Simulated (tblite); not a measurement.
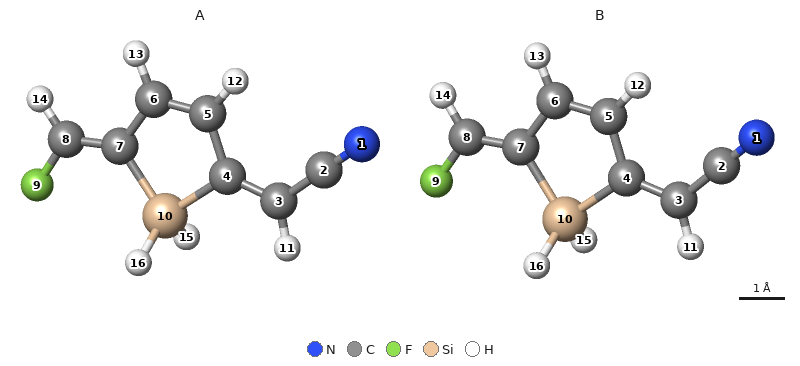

Two geometries of C$_{7}$H$_{6}$FNSi, drawn at one scale. One is the start of a relaxation, the other its converged end. Style: ball-and-stick. Shown from a free direction.

Theory: GFN2-xTB geometry optimisation, gas phase (tblite). 

**Which one is relaxed?**

Structure B is the relaxed one. N1 moves most after the best rigid fit: 0.19 Å. Largest moves by element: N 0.19 Å, H 0.12 Å, C 0.11 Å, F 0.09 Å, Si 0.08 Å. Near-neighbour distances that change, for instance: C7–Si10 1.858 → 1.895 Å, Si10–H15 1.495 → 1.462 Å, C4–C5 1.476 → 1.444 Å, N1–C2 1.177 → 1.149 Å. Among the angles between lasting bonds that change: C3–C4–C5 127.5° → 123.6°, C4–Si10–C7 91.8° → 88.8°, C4–Si10–H15 110.1° → 112.8°. Over 36 geometry steps the energy falls by 13.2 kJ/mol.

Run time: the GFN2-xTB geometry optimisation behind this (16 atoms in its input) needed 0.54 s (wall time) on one thread of Arm Neoverse N1, with a peak memory of 0.18 GiB. The host was shared, so the time is rough.
